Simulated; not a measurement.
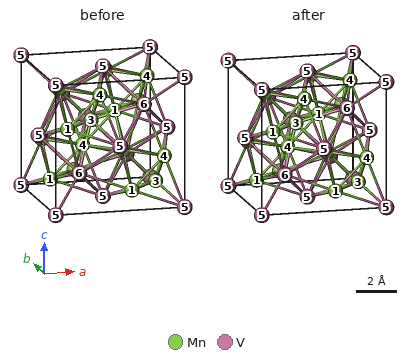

The structure of crystalline Mn2V (built on the cubic Laves (C15)_227 type) (coarse preliminary run) before (left) and after (right) a relaxation, at one scale.

The picture is a ball-and-stick view of the conventional cell (4 times the calculation's cell), seen slightly off an axis. Lengths and directions refer to the drawn axes.

Case: cubic Laves (C15) type (Fd-3m, No. 227).

Level of theory: DFT PBE, scalar-relativistic, plane waves, PAW.

The input:
```yaml
crystal:
  lattice:
    - [0.0, 3.3995902322, 3.3995902322]
    - [3.3995902322, 0.0, 3.3995902322]
    - [3.3995902322, 3.3995902322, 0.0]
  atoms:
    - { symbol: Mn, position: [0.625, 0.625, 0.625], spin: 0.67 }
    - { symbol: Mn, position: [0.125, 0.625, 0.625], spin: 0.67 }
    - { symbol: Mn, position: [0.625, 0.625, 0.125], spin: 0.67 }
    - { symbol: Mn, position: [0.625, 0.125, 0.625], spin: 0.67 }
    - { symbol: V, position: [0.0, 0.0, 0.0], spin: -0.57 }
    - { symbol: V, position: [0.25, 0.25, 0.25], spin: -0.57 }
basis:
  ecutwfc: 420
kpoints:
  mp_grid: { grid: [4, 4, 4] }
hamiltonian:
  xc: pbe
scf:
  occupations: { method: gaussian, width: 0.1 }
  lower_state_search: "off"
output:
  forces: true
  stress: true
  eigenvalues: true
  populations: true
magnetization:
  spin_polarized: true
relax:
  adjacent_minimum: "off"
  f_tol: 0.04
  max_steps: 70
  cell: { stress_tol: 0.4 }
```

Launched with:
```bash
dft run input.yaml --threads 1 --pin off --max-ram 2560MiB --backend cpu --events-out ev --progress --plain --runs-dir out
```

Q: Summarise the run.

A: No atom moves by more than 0.005 Å relative to the cell. Cell: a = b = c 6.799 → 6.571 Å (−3.4 %). Volume −9.7 %. Near-neighbour distances that change, for instance: V5–V6 2.944 → 2.845 Å, Mn1–V5 2.819 → 2.724 Å, Mn1–Mn2 2.404 → 2.323 Å. The space group stays Fd-3m (No. 227). After 3 accepted moves (4 points after the start) the energy has fallen by 88.0 meV per atom. All forces vanish by symmetry, so only the cell relaxes. Pressure: −19.14 GPa at the start and 0.00 GPa at the end. At 1 point the geometry stayed and the basis and grid were re-selected for the new cell (energy shift of 0.5 meV per atom at most each time). The program noted that the starting moments weren't kept. The run may lie on a higher electronic state than the lowest, so the end point isn't shown to be the ground-state structure. Cost: 62 s on 1 thread of Arm Neoverse V1, with other jobs on the host, peak memory 0.41 GiB.
